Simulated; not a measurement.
# Thickness series of a TiC/SiC/Au junction, part 5 of 7

How fast does the current through TiC/SiC/Au fall with each added layer? The lower electrode is TiC rock salt(111), the upper one Au fcc(111); the barrier is SiC wurtzite(0001) (whole bilayers). In the first transport cell, after relaxation, the nearest pair of electrode and barrier is C–C at 2.88 Å, at a slant, too long for a bond, at the lower face and Au–Si at 2.85 Å, at a slant, at the upper one. A gap without bonds adds to the barrier. All share a net of side 3.062 Å, which strains the lower electrode by +0.0 %, the upper one by +4.1 % and the barrier by -0.9 %, against typed lattice constants near PBE's. The first steps treat the bulk electrodes alone.

PBE DFT, plane waves, PAW files (the session's first sound run).

So far, transmission at the Fermi level (a spin, zone mean): step 5 (the open system: T(E)) 0.0393.

### 6. Conductance, atomic planes in the barrier 4, gap between the electrodes 7.55 Å

Level of this step: PBE DFT, plane waves, PAW files; ballistic transmission by layer matching between semi-infinite leads.

System of this step: TiC/SiC/Au. The cell holds 27 atoms: 10 C, 7 Ti, 2 Si and 8 Au. Its edges and angles: a = 3.062 Å, b = 3.062 Å, c = 54.658 Å, α = 90.0°, β = 90.0°, γ = 120.0°. Regions: left electrode, 15 atoms (8 C and 7 Ti); barrier, 4 atoms (2 C and 2 Si); right electrode, 8 atoms (8 Au). Vacuum lies along c.

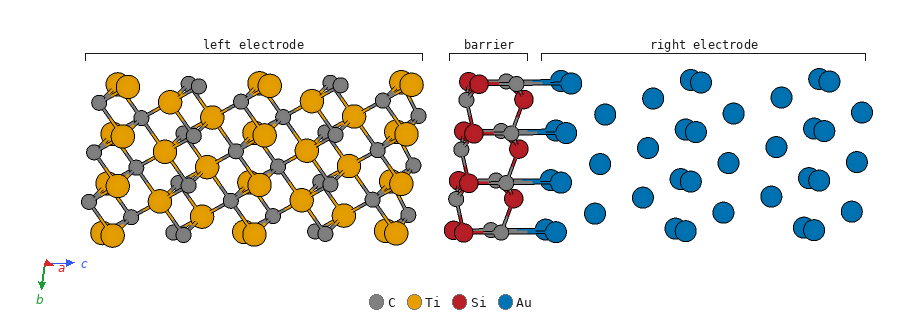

The cell of this step (carbon grey, titanium orange, silicon red, gold blue). 1×3×1 cells are drawn. Some periodic images of atoms are drawn too.

The conductance needs T(E) within ten thermal energies of the Fermi level, on steps under 1.5 kT, and a finer mesh (30×30), since the current can rest on few wavevectors.

input.yaml

```yaml
crystal:
  lattice:
    - [3.062, 0.0, 0.0]
    - [-1.531, 2.6517697864, 0.0]
    - [0.0, 0.0, 54.6575692298]
  atoms:
    - { symbol: C, position: [0.66666667, 0.33333333, 0.1280700935] }
    - { symbol: Ti, position: [0.0, 0.0, 0.1509644448] }
    - { symbol: C, position: [0.33333333, 0.66666667, 0.1738587961] }
    - { symbol: Ti, position: [0.66666667, 0.33333333, 0.1967531474] }
    - { symbol: C, position: [0.0, 0.0, 0.2196474987] }
    - { symbol: Ti, position: [0.33333333, 0.66666667, 0.24254185] }
    - { symbol: C, position: [0.66666667, 0.33333333, 0.2654362013] }
    - { symbol: Ti, position: [0.0, 0.0, 0.2883305526] }
    - { symbol: C, position: [0.33333333, 0.66666667, 0.3112249039] }
    - { symbol: Ti, position: [0.66666667, 0.33333333, 0.3341192552] }
    - { symbol: C, position: [0.0, 0.0, 0.3570136065] }
    - { symbol: Ti, position: [0.33333333, 0.66666667, 0.3799079578] }
    - { symbol: C, position: [0.66666667, 0.33333333, 0.4028023091] }
    - { symbol: Ti, position: [0.0, 0.0, 0.4256966604] }
    - { symbol: C, position: [0.33333333, 0.66666667, 0.4422923856] }
    - { symbol: C, position: [0.66666667, 0.33333333, 0.4837825668] }
    - { symbol: Si, position: [0.0, 0.0, 0.4910545709] }
    - { symbol: C, position: [0.0, 0.0, 0.5273639464] }
    - { symbol: Si, position: [0.66666667, 0.33333333, 0.5395240436] }
    - { symbol: Au, position: [0.0, 0.0, 0.5803774494] }
    - { symbol: Au, position: [0.33333333, 0.66666667, 0.6231984916] }
    - { symbol: Au, position: [0.66666667, 0.33333333, 0.6646537274] }
    - { symbol: Au, position: [0.0, 0.0, 0.7061089633] }
    - { symbol: Au, position: [0.33333333, 0.66666667, 0.7475641991] }
    - { symbol: Au, position: [0.66666667, 0.33333333, 0.7890194349] }
    - { symbol: Au, position: [0.0, 0.0, 0.8304746707] }
    - { symbol: Au, position: [0.33333333, 0.66666667, 0.8719299065] }
kpoints:
  mp_grid: { grid: [12, 12, 1] }
scf:
  occupations: { method: fermi_dirac, width: 0.1 }
  max_iter: 150
hamiltonian:
  xc: pbe
output:
  transmission:
    kmesh: [30, 30]
    e_range: [-0.26, 0.27]
    de: 0.0375
    leads: [[6, 8], [23, 24]]
```

Launch:

```sh
$ dft run input.yaml --threads 4 --pin off --max-ram 12288MiB --backend cpu --events-out ev --progress --plain --runs-dir out
```

Numbers of over 12 decimals in the logs are rounded to 6 here.

Log:

```text
[...]
Crystal: 27 atoms, lattice volume = 443.804 Å³
Basis set: ecut = 420 eV, 8643 PW (Γ)
Bands: 171, of which v1, the nominal top of the filled ones, is band 142 counted from 1 (141 counted from 0)
Symmetry: 6 space group operations
[...]
k-points: 19 of 144 (time reversal used)
[...]
SCF iter   1: F=—  HF=-126476.461001 eV  |F-HF|=—  |Δ(HF+E_count)|=         —  Δρ=2.59e-2  dr2=5.03e2  ethr=1.77e-3  ⟨swp⟩=7.3  Hψ=13403  notcnv=0  defer=15
[...]
SCF iter  11: F=-126474.637121 eV  HF=-126474.637121 eV  |F-HF|=5.28e-8  |Δ(HF+E_count)|=   2.24e-8  Δρ=2.67e-6  dr2=6.66e-8  ethr=3.52e-11  ⟨swp⟩=13.3  Hψ=11125  notcnv=0
SCF 1 converged in 11 iterations: F = -126474.637121 eV  dr2 = 6.66e-8
[...]
transmission: 349 of 3458 steps passed
transmission: 694 of 3458 steps passed
[...]
transmission: 3458 of 3458 steps passed
SCF converged after 11 iterations
Free energy (F): -126474.637121 eV
[...]
Internal energy: -126474.307529 eV  (E = F + TS)
E sigma→0 (E₀):  -126474.472325 eV
Entropy (-TS):   -0.329592 eV (-12.207 meV/atom)
Fermi energy:    10.562738 eV
[...]
--- Band table (eV; the first three rows and the last of 19) ---
  k-point 0: bands = [... 138 lower, 9.8586, 10.2671, 10.2671, 10.5884, 10.9850, 11.0479, 11.0479, 11.3499, ... 25 higher]
  k-point 1: bands = [... 138 lower, 9.8585, 10.1918, 10.2287, 10.3646, 10.5820, 10.9145, 10.9846, 11.0954, ... 25 higher]
  k-point 2: bands = [... 138 lower, 9.5613, 9.8788, 9.9491, 10.1548, 10.5175, 10.5737, 10.8190, 10.8917, ... 25 higher]
  k-point 18: bands = [... 138 lower, 10.3151, 10.6098, 11.6582, 12.0575, 12.1477, 12.4548, 12.5058, 12.5274, ... 25 higher]
--- Transmission ---
  basis      : 73 plane waves across, 38 finite elements along
  points     : 91, standing for a mesh of 30 x 30
  filling    : by the input's occupations and mesh, since the crystals that have channels conduct as metals do. If one of these is a semiconductor, that mesh has misplaced its level
[...]
filled         : 30.4 meV over the level at which it is neutral
    channels       : 3.600000e-1 a spin
    conductance    : 3.3848e14 S/m² at 300 K; may be off by some 0.0 % by where its bands' edges are placed, 9.0 % from the k-mesh, 3.7 % from the distance to neutral
    slowest decay  : 0.0432 /Å at (0.4000, 0.0667)
[...]
filled         : 11.6 meV under the level at which it is neutral
    channels       : 8.777778e-1 a spin
[...]
slowest decay  : 0.1000 /Å at (0.3000, 0.2667)
  junction   : crystal 0 to crystal 1, 15.66 to 39.03 Å
    transmission   : 1.116835e-1 a spin
    conductance    : 1.0478e14 S/m² at 300 K (9.9041e13 on every other point, 1.0417e14 on every other energy)
    error estimate : 0.6 % from the energy spacing and 2.7 % from band edges of the leads and from resonances (wavevectors taken as independent; lower de), 14.4 % from the k-mesh, 32.8 % from the steps of its leads' Hamiltonians or their offsets (lay more layers), 7.0 % from the distance to neutral
    resistance     : 7.4715e-3 Ω µm² beyond half of each lead's own
```

The job ended after 2.4 min (4 threads of Arm Neoverse V1, shared host; peak memory 2.3 GiB).

Numbers from this step:

```
free energy                                         : -126474.6371 eV
Fermi energy                                        : 10.56 eV
transmission at the Fermi level (a spin, zone mean) : 0.1117
channels of the lower lead                          : 0.36
channels of the upper lead                          : 0.8778
potential step in the lower lead                    : 22.6 meV
ballistic conductance of the lower lead             : 3.38e14 S/m²
potential step in the upper lead                    : 40.9 meV
ballistic conductance of the upper lead             : 8.40e14 S/m²
junction conductance                                : 1.05e14 S/m²
error estimates by source, in the log's order       : 0.6, 2.7, 14.4, 32.8, 7 %
resistance-area product beyond the leads            : 0.007471 Ω um²
```

One spin. Transmission, zone mean against energy, zero at the Fermi level:

| energy (eV) | transmission, zone mean |
| --- | --- |
| -0.260 | 0.0870 |
| -0.223 | 0.0787 |
| -0.185 | 0.0874 |
| -0.147 | 0.0855 |
| -0.110 | 0.0854 |
| -0.072 | 0.0878 |
| -0.035 | 0.104 |
| 0.003 | 0.112 |
| 0.040 | 0.113 |
| 0.077 | 0.131 |
| 0.115 | 0.140 |
| 0.152 | 0.141 |
| 0.190 | 0.157 |
| 0.228 | 0.170 |
| 0.265 | 0.187 |

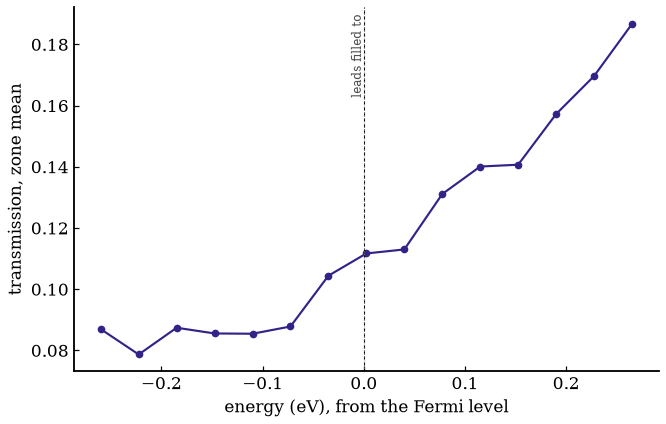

Transmission, zone mean, plotted against energy.

One spin. The open channels, zone mean by energy, zero at the Fermi level:

| energy (eV) | lower lead | upper lead |
| --- | --- | --- |
| -0.260 | 0.333 | 0.851 |
| -0.223 | 0.347 | 0.851 |
| -0.185 | 0.327 | 0.878 |
| -0.147 | 0.313 | 0.878 |
| -0.110 | 0.327 | 0.878 |
| -0.072 | 0.31 | 0.878 |
| -0.035 | 0.347 | 0.878 |
| 0.003 | 0.36 | 0.878 |
| 0.040 | 0.36 | 0.891 |
| 0.077 | 0.387 | 0.891 |
| 0.115 | 0.42 | 0.904 |
| 0.152 | 0.413 | 0.903 |
| 0.190 | 0.413 | 0.917 |
| 0.228 | 0.48 | 0.917 |
| 0.265 | 0.5 | 0.917 |

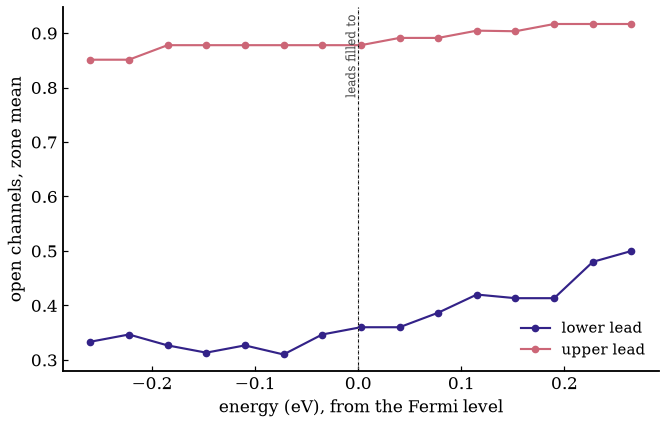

Open channels, zone mean, plotted against energy.

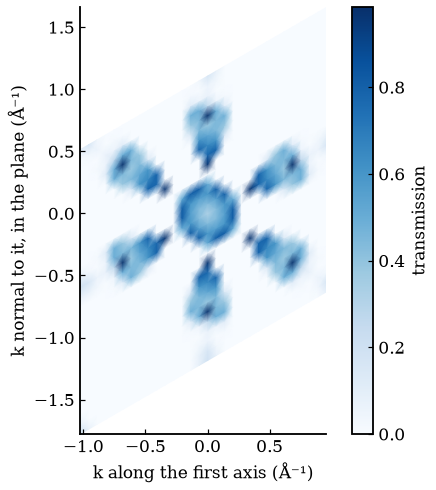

Transmission over k1 and k2. At 0.0025 eV from the Fermi level.

G = 1.0e14 S/m² (1/G = 0.00954 Ω µm²). The largest error estimate is 33 %, from the leads' potential steps. In the worse lead the potential repeats within 41 meV, which the program flags as too much for a lead, so G carries that doubt. By hand, Landauer's formula with T at one energy: G = (e²/h) ΣT / A = 3.874e-5 S × 0.223 / 8.120 Å² = 1.1e14 S/m², with T summed over both spins. The printed value averages T over the Fermi window and is 0.98 times this.

### 7. Conductance on a fine mesh, 31 atoms

System of this step: TiC/SiC/Au. The cell holds 31 atoms: 12 C, 7 Ti, 4 Si and 8 Au. Cell: a = 3.062 Å, b = 3.062 Å, c = 59.720 Å, α = 90.0°, β = 90.0°, γ = 120.0°. Regions: left electrode, 15 atoms (8 C and 7 Ti); barrier, 8 atoms (4 C and 4 Si); right electrode, 8 atoms (8 Au). Vacuum lies along c.

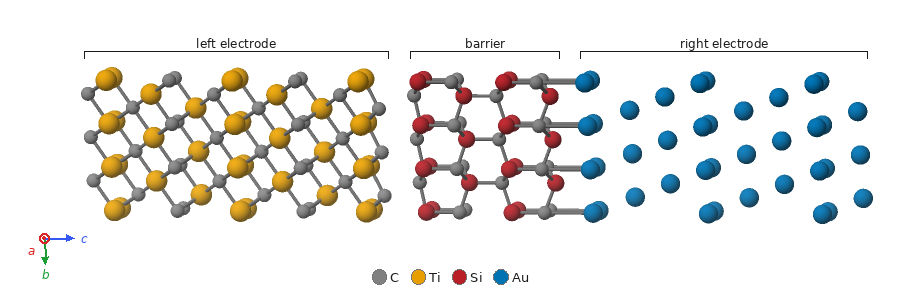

The cell of this step (carbon grey, titanium orange, silicon red, gold blue). 1×3×1 cells are drawn. Some periodic images of atoms are drawn too.

Barrier layers are added or taken out in the middle, and the relaxed faces stay.

input.yaml

```yaml
crystal:
  lattice:
    - [3.062, 0.0, 0.0]
    - [-1.531, 2.6517697864, 0.0]
    - [0.0, 0.0, 59.7202344489]
  atoms:
    - { symbol: C, position: [0.66666667, 0.33333333, 0.1172132036] }
    - { symbol: Ti, position: [0.0, 0.0, 0.1381667314] }
    - { symbol: C, position: [0.33333333, 0.66666667, 0.1591202592] }
    - { symbol: Ti, position: [0.66666667, 0.33333333, 0.1800737869] }
    - { symbol: C, position: [0.0, 0.0, 0.2010273147] }
    - { symbol: Ti, position: [0.33333333, 0.66666667, 0.2219808425] }
    - { symbol: C, position: [0.66666667, 0.33333333, 0.2429343703] }
    - { symbol: Ti, position: [0.0, 0.0, 0.2638878981] }
    - { symbol: C, position: [0.33333333, 0.66666667, 0.2848414258] }
    - { symbol: Ti, position: [0.66666667, 0.33333333, 0.3057949536] }
    - { symbol: C, position: [0.0, 0.0, 0.3267484814] }
    - { symbol: Ti, position: [0.33333333, 0.66666667, 0.3477020092] }
    - { symbol: C, position: [0.66666667, 0.33333333, 0.3686555369] }
    - { symbol: Ti, position: [0.0, 0.0, 0.3896090647] }
    - { symbol: C, position: [0.33333333, 0.66666667, 0.40479792] }
    - { symbol: C, position: [0.66666667, 0.33333333, 0.4427708528] }
    - { symbol: Si, position: [0.0, 0.0, 0.4494263871] }
    - { symbol: C, position: [0.0, 0.0, 0.4826577068] }
    - { symbol: Si, position: [0.66666667, 0.33333333, 0.4924197348] }
    - { symbol: C, position: [0.66666667, 0.33333333, 0.5248898155] }
    - { symbol: Si, position: [0.0, 0.0, 0.5350061033] }
    - { symbol: C, position: [0.0, 0.0, 0.5674307367] }
    - { symbol: Si, position: [0.66666667, 0.33333333, 0.5785599856] }
    - { symbol: Au, position: [0.0, 0.0, 0.6159501244] }
    - { symbol: Au, position: [0.33333333, 0.66666667, 0.6551410971] }
    - { symbol: Au, position: [0.66666667, 0.33333333, 0.693082047] }
    - { symbol: Au, position: [0.0, 0.0, 0.7310229969] }
    - { symbol: Au, position: [0.33333333, 0.66666667, 0.7689639468] }
    - { symbol: Au, position: [0.66666667, 0.33333333, 0.8069048966] }
    - { symbol: Au, position: [0.0, 0.0, 0.8448458465] }
    - { symbol: Au, position: [0.33333333, 0.66666667, 0.8827867964] }
kpoints:
  mp_grid: { grid: [12, 12, 1] }
scf:
  occupations: { method: fermi_dirac, width: 0.1 }
  max_iter: 150
hamiltonian:
  xc: pbe
output:
  transmission:
    kmesh: [30, 30]
    e_range: [-0.26, 0.27]
    de: 0.0375
    leads: [[6, 8], [27, 28]]
```

Log:

```text
[...]
Crystal: 31 atoms, lattice volume = 484.912 Å³
Basis set: ecut = 420 eV, 9439 PW (Γ)
Bands: 181, of which v1, the nominal top of the filled ones, is band 150 counted from 1 (149 counted from 0)
Symmetry: 6 space group operations
[...]
k-points: 19 of 144 (time reversal used)
[...]
SCF iter   1: F=—  HF=-128250.537854 eV  |F-HF|=—  |Δ(HF+E_count)|=         —  Δρ=2.50e-2  dr2=5.90e2  ethr=1.77e-3  ⟨swp⟩=7.9  Hψ=15059  notcnv=0  defer=26
[...]
SCF iter  11: F=-128248.640260 eV  HF=-128248.640260 eV  |F-HF|=2.47e-8  |Δ(HF+E_count)|=   2.51e-8  Δρ=1.84e-6  dr2=3.26e-8  ethr=3.33e-11  ⟨swp⟩=14.4  Hψ=13274  notcnv=0
SCF 1 converged in 11 iterations: F = -128248.640260 eV  dr2 = 3.26e-8
[...]
transmission: 403 of 4004 steps passed
transmission: 803 of 4004 steps passed
[...]
transmission: 4004 of 4004 steps passed
SCF converged after 11 iterations
Free energy (F): -128248.640260 eV
[...]
Internal energy: -128248.296993 eV  (E = F + TS)
E sigma→0 (E₀):  -128248.468627 eV
Entropy (-TS):   -0.343268 eV (-11.073 meV/atom)
Fermi energy:    10.544289 eV
[...]
--- Band table (eV; the first three rows and the last of 19) ---
  k-point 0: bands = [... 146 lower, 10.0251, 10.2508, 10.2508, 10.5242, 11.0059, 11.0312, 11.0312, 11.1633, ... 27 higher]
  k-point 1: bands = [... 146 lower, 9.8581, 10.1756, 10.3146, 10.4373, 10.5545, 10.8990, 10.9327, 11.0780, ... 27 higher]
  k-point 2: bands = [... 146 lower, 9.5564, 9.9131, 9.9330, 10.2823, 10.5037, 10.5323, 10.8009, 10.8805, ... 27 higher]
  k-point 18: bands = [... 146 lower, 10.4771, 10.6118, 11.0796, 11.9847, 11.9985, 12.4335, 12.4549, 12.4817, ... 27 higher]
--- Transmission ---
  basis      : 73 plane waves across, 44 finite elements along
  points     : 91, standing for a mesh of 30 x 30
[...]
filled         : 29.3 meV over the level at which it is neutral
    channels       : 3.600000e-1 a spin
[...]
slowest decay  : 0.0075 /Å at (0.2333, 0.0667)
[...]
filled         : 17.0 meV under the level at which it is neutral
    channels       : 8.777778e-1 a spin
[...]
slowest decay  : 0.1067 /Å at (0.3000, 0.2667)
  junction   : crystal 0 to crystal 1, 15.66 to 44.09 Å
    transmission   : 2.933866e-2 a spin
[...]
resistance     : 3.4538e-2 Ω µm² beyond half of each lead's own
```

Elapsed: 2.7 min, on 4 threads; peak memory 2.6 GiB; 10 min of CPU time.

This step gave:

| Quantity | Value |
| --- | --- |
| free energy | -128248.6403 eV |
| Fermi energy | 10.54 eV |
| transmission at the Fermi level (a spin, zone mean) | 0.02934 |
| potential step in the lower lead | 22.8 meV |
| potential step in the upper lead | 43.1 meV |
| junction conductance | 2.73e13 S/m² |
| error estimates by source, in the log's order | 1.2, 0, 19.2, 57.3, 2.1 % |
| resistance-area product beyond the leads | 0.03454 Ω um² |

One spin. Transmission, zone mean against energy, zero at the Fermi level:

| energy (eV) | transmission, zone mean |
| --- | --- |
| -0.260 | 0.0262 |
| -0.223 | 0.0230 |
| -0.185 | 0.0255 |
| -0.147 | 0.0252 |
| -0.110 | 0.0252 |
| -0.072 | 0.0262 |
| -0.035 | 0.0308 |
| 0.003 | 0.0293 |
| 0.040 | 0.0279 |
| 0.077 | 0.0285 |
| 0.115 | 0.0295 |
| 0.152 | 0.0313 |
| 0.190 | 0.0355 |
| 0.228 | 0.0352 |
| 0.265 | 0.0340 |

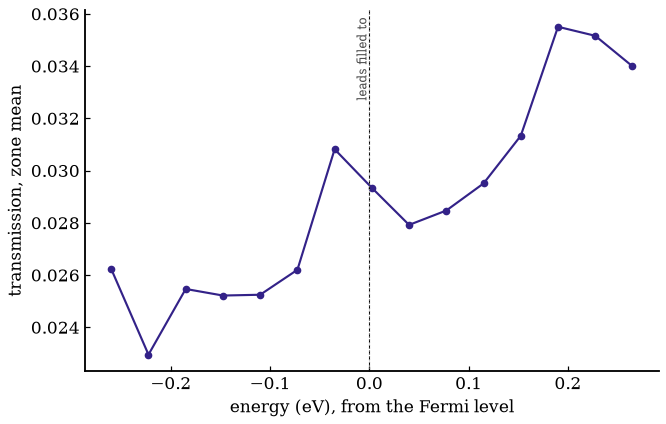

Transmission, zone mean, plotted against energy.

One spin. The open channels, zone mean by energy, zero at the Fermi level:

| energy (eV) | lower lead | upper lead |
| --- | --- | --- |
| -0.260 | 0.333 | 0.851 |
| -0.223 | 0.347 | 0.851 |
| -0.185 | 0.327 | 0.878 |
| -0.147 | 0.313 | 0.878 |
| -0.110 | 0.327 | 0.878 |
| -0.072 | 0.31 | 0.878 |
| -0.035 | 0.347 | 0.878 |
| 0.003 | 0.36 | 0.878 |
| 0.040 | 0.36 | 0.878 |
| 0.077 | 0.387 | 0.891 |
| 0.115 | 0.42 | 0.904 |
| 0.152 | 0.413 | 0.903 |
| 0.190 | 0.413 | 0.917 |
| 0.228 | 0.453 | 0.917 |
| 0.265 | 0.5 | 0.917 |

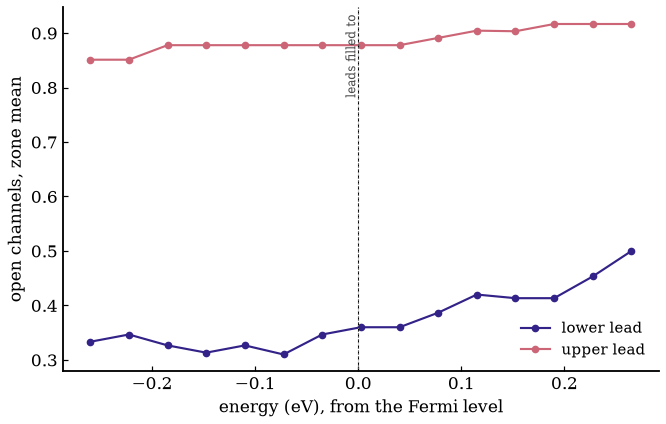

Open channels, zone mean against energy.

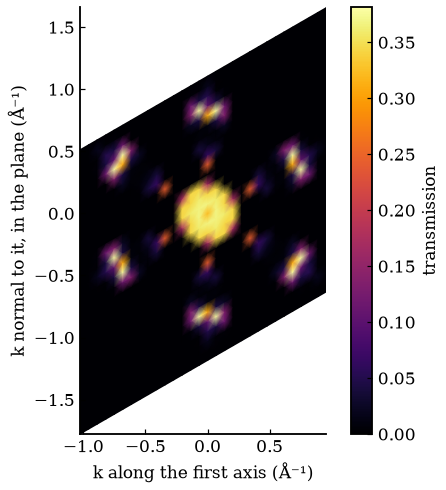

Transmission over k1 and k2. At 0.0025 eV from the Fermi level.

G = 2.7e13 S/m² (1/G = 0.0366 Ω µm²), 0.26 times the step before of this kind. The largest error estimate is 57 %, from the leads' potential steps. In the worse lead the potential repeats within 43 meV, which the program flags as too much for a lead, so G carries that doubt.

(Part 5 of 7 ends here.)

[Logs are printed without paths, hosts, clocks, repeated set-up lines and the standing remarks that a program may print on its own settings, such as how far it seeks lower states.]

[Hosts, paths, dates, database ids (printed as entryN), source tags and the programs' standing remarks are cut or masked in the printed files.]
